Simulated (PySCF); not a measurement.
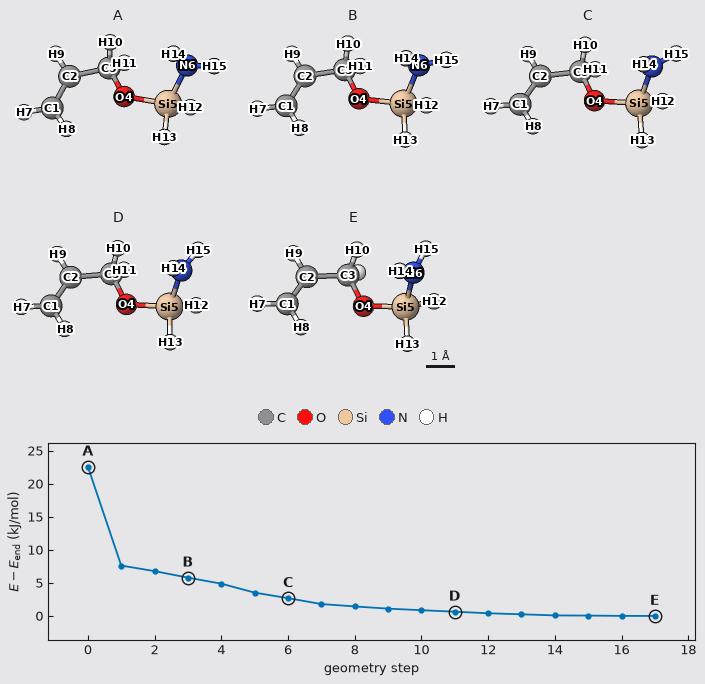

Frames of a relaxation of C$_{3}$H$_{9}$NOSi, marked on the history of the run. A ball-and-stick model, seen at a tilt.

The start comes from GFN2-xTB. Its atoms were then displaced at random by about 0.01 Å.

All numbers below come from PBE0-D3(BJ)/def2-SVP geometry optimisation, gas phase (PySCF 2.14.0, density-fitted response routines). 

**Describe the path.**

The atom that moves furthest after the best rigid fit is H15 (1.11 Å). Largest moves by element: H 1.11 Å, O 0.52 Å, N 0.48 Å, C 0.40 Å, Si 0.12 Å. Some distances before and after: Si5–H13 1.448 → 1.485 Å, C3–O4 1.362 → 1.397 Å, C1–H8 1.062 → 1.093 Å, C1–H7 1.068 → 1.093 Å. Among the angles between lasting bonds that change: N6–Si5–H13 117.6° → 111.1°, Si5–N6–H15 117.8° → 122.2°, O4–Si5–N6 110.3° → 114.6°. Among other motions, groups turn about C3–O4 by about 35°. After 17 geometry steps the energy has fallen by 22.6 kJ/mol. From step 0 to 3: H atoms move most (0.26 Å), energy −16.8 kJ/mol. From step 3 to 6: H14 moves most (0.33 Å), energy −3.10 kJ/mol. From step 6 to 11: H15 moves most (0.37 Å), energy −2.05 kJ/mol. From step 11 to 17: H14 moves most (0.33 Å), energy −0.64 kJ/mol.

Time and hardware: the PBE0-D3(BJ)/def2-SVP geometry optimisation behind this (15 atoms in its input) needed 1.9 min of wall time on one thread of Arm Neoverse V1, with a peak memory of 0.55 GiB. The host was shared with other jobs.
